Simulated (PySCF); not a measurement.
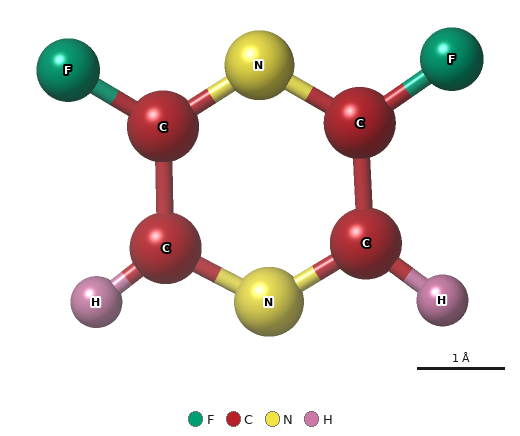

Fig. 1: The structure (ball-and-stick view, seen on its broad side). Bond lengths as drawn: C–C 1.40 to 1.42 Å, C–F 1.30 to 1.31 Å, C–H 1.02 to 1.11 Å and C–N 1.32 to 1.35 Å.

## NMR shielding calculation, with input and output: C₄H₂F₂N₂

C₄H₂F₂N₂ (2,6-difluoropyrazine), SMILES Fc1cncc(F)n1, computed with GIAO PBE0/pcSseg-1 NMR shielding, non-relativistic, gas phase (PySCF 2.14.0).

The geometry comes from this level: GFN2-xTB, MD frame at 4099.5 fs, 300 K. Figures and captions count atoms from 1; the log counts them from 0 in places.

### Input
```
{"job": {"kind": "nmr", "xc": "PBE0", "basis": "pcSseg-1", "pop": false}, "charge": 0, "multiplicity": 1}
F      2.365913     3.162107     0.026527
C      1.981752     2.005368     0.499630
C      1.340987     1.048756    -0.299584
N      0.994584    -0.097711     0.249518
C      1.291463    -0.374649     1.535940
C      1.960355     0.608360     2.303139
F      2.456017     0.357670     3.474385
N      2.285743     1.787845     1.786575
H      1.098733     1.090623    -1.379075
H      1.032308    -1.312843     1.837076
```

The first line tells a small driver script what to run in PySCF; the rest is the geometry in Å.

Machine: 1 CPU thread, shared host.

Run as:
```bash
OMP_NUM_THREADS=1 python <driver script> task.json out
```

### Log
```
coarse grid: 9880 points
cycle   1  E = -462.1150162477  dE =  1.654e+00  |g| = 6.844e-01  |ddm| = 3.136e+00
cycle   2  E = -462.0220685140  dE =  9.295e-02  |g| = 1.011e+00  |ddm| = 1.056e+00
cycle   3  E = -462.1993442937  dE = -1.773e-01  |g| = 8.494e-02  |ddm| = 6.633e-01
cycle   4  E = -462.1997960351  dE = -4.517e-04  |g| = 7.160e-02  |ddm| = 1.130e-01
cycle   5  E = -462.2009338484  dE = -1.138e-03  |g| = 7.665e-03  |ddm| = 5.912e-02
cycle   6  E = -462.2009408290  dE = -6.981e-06  |g| = 4.822e-03  |ddm| = 9.258e-03
cycle   7  E = -462.2009465108  dE = -5.682e-06  |g| = 3.604e-04  |ddm| = 3.869e-03
final grid: 100768 points
cycle   8  E = -462.2560962751  dE = -3.237e-05  |g| = 5.545e-03  |ddm| = 2.504e-02
cycle   9  E = -462.2560910524  dE =  5.223e-06  |g| = 7.896e-03  |ddm| = 1.025e-02
cycle  10  E = -462.2561029554  dE = -1.190e-05  |g| = 1.085e-03  |ddm| = 6.000e-03
cycle  11  E = -462.2561031743  dE = -2.189e-07  |g| = 1.871e-04  |ddm| = 1.012e-03
cycle  12  E = -462.2561031782  dE = -3.861e-09  |g| = 1.388e-04  |ddm| = 2.335e-04
cycle  13  E = -462.2561031820  dE = -3.865e-09  |g| = 2.786e-05  |ddm| = 1.172e-04
cycle  14  E = -462.2561031822  dE = -1.487e-10  |g| = 1.264e-05  |ddm| = 2.818e-05
```

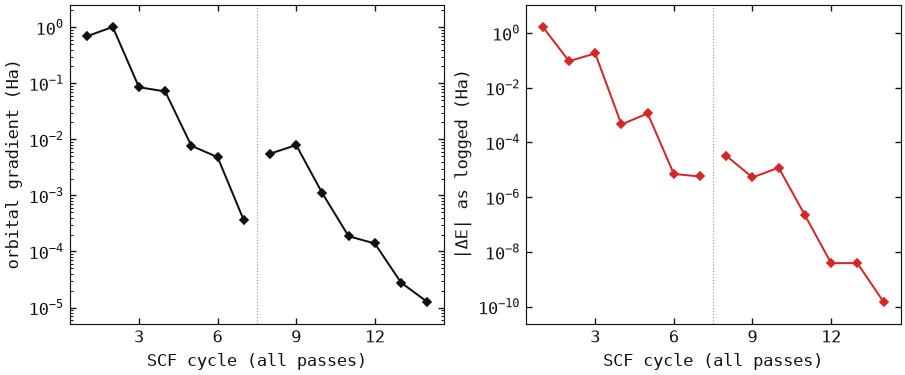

Fig. 2: Convergence of the self-consistent field: orbital gradient and size of the energy change against the SCF cycle. The dotted line marks the change from a coarse to the final integration grid. The first 7 cycles use a coarse grid, the final grid takes over at cycle 8, and the field converges after 14 cycles in all.

```
converged SCF energy = -462.2561031822

GIAO shielding tensors (ppm)
atom      isotropic    diamagn.    paramagn.     s11        s22        s33       span
  0 F      252.344     470.343    -218.000    166.865    265.464    324.702    157.836
  1 C       18.888     254.035    -235.147    -61.780     37.304     81.141    142.921
  2 C       51.410     254.190    -202.780    -30.924     41.962    143.191    174.115
  3 N     -163.829     330.452    -494.281   -558.703   -227.210    294.427    853.130
  4 C       50.515     253.521    -203.006    -36.963     38.927    149.582    186.546
  5 C       17.366     255.545    -238.179    -69.171     37.809     83.460    152.631
  6 F      252.152     469.040    -216.888    170.918    252.962    332.576    161.658
  7 N      -43.392     333.158    -376.551   -251.456    -92.016    213.295    464.750
  8 H       22.301      30.363      -8.062     18.367     22.916     25.620      7.254
  9 H       23.844      32.764      -8.920     20.739     22.875     27.918      7.179
```

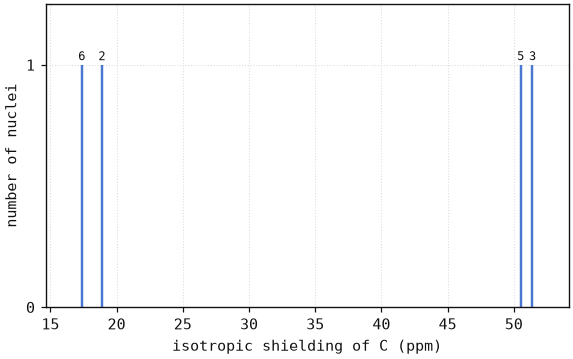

Fig. 3: Isotropic shieldings of the carbon nuclei in this fixed geometry, labelled by atom number; shielding grows to the right, so chemical shift grows to the left. The least shielded is C6 (17.4 ppm), the most shielded C3 (51.4 ppm).

### Summary

```csv
quantity,value
outcome,converged
total energy,−462.256103 hartree
HOMO,−8.08 eV
LUMO,−1.96 eV
dipole moment,1.42 D
"isotropic shielding, F",252.2 to 252.3 ppm
"isotropic shielding, C",17.4 to 51.4 ppm
"isotropic shielding, N",−163.8 to −43.4 ppm
"isotropic shielding, H",22.3 to 23.8 ppm
wall time,14 s
peak memory,0.72 GiB
```

Hardware: one thread of Arm Neoverse V1. The machine was shared with other jobs.
